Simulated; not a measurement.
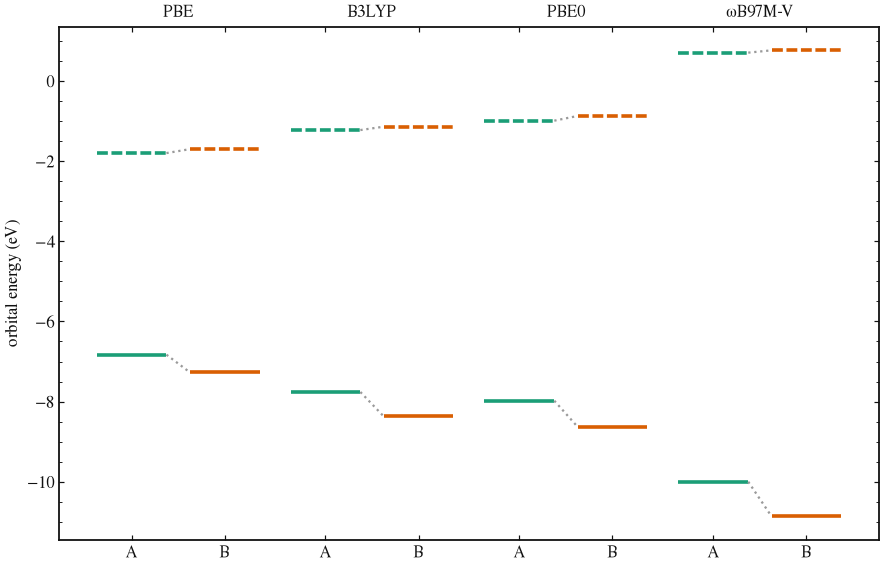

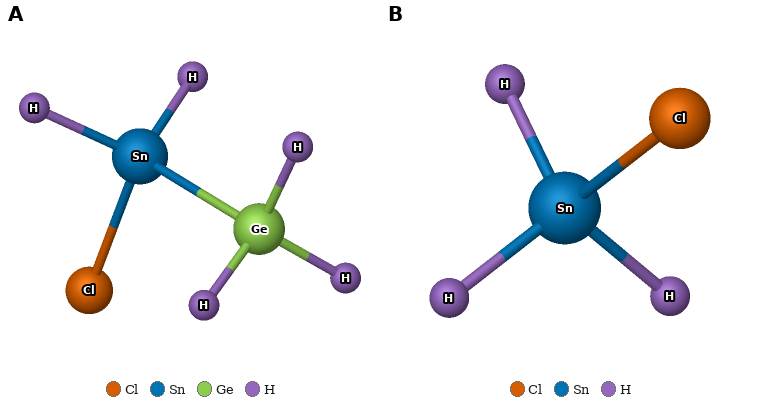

One change: A, SnGeH₅Cl (SMILES [Cl][SnH2][GeH3]), becomes B, SnH₃Cl (SMILES [Cl][SnH3]). GeH₃ on Sn is replaced by H. HOMO (solid) and LUMO (dashed) computed in def2-TZVPP at PBE0-D4/def2-TZVP geometries, both minima by their frequencies, gas phase. Empty levels above zero depend strongly on the basis.

What does the change do to HOMO and LUMO?

PBE: the HOMO falls by 0.44 eV, the LUMO rises by 0.10 eV, and the separation goes from 5.03 to 5.57 eV. B3LYP: the HOMO falls by 0.61 eV, the LUMO rises by 0.08 eV, and the separation goes from 6.54 to 7.23 eV. PBE0: the HOMO falls by 0.65 eV, the LUMO rises by 0.12 eV, and the separation goes from 6.99 to 7.76 eV. ωB97M-V: the HOMO falls by 0.86 eV, the LUMO rises by 0.06 eV, and the separation goes from 10.71 to 11.63 eV.

Do the functionals agree on the effect?

They agree on the direction for both levels; the HOMO shift lies between −0.86 and −0.44 eV and the LUMO shift between 0.06 and 0.12 eV, while the separations themselves differ by up to 6.1 eV between functionals.

Caveats: core potentials past krypton; spin-orbit coupling is left out, and with Sn it can shift these values.
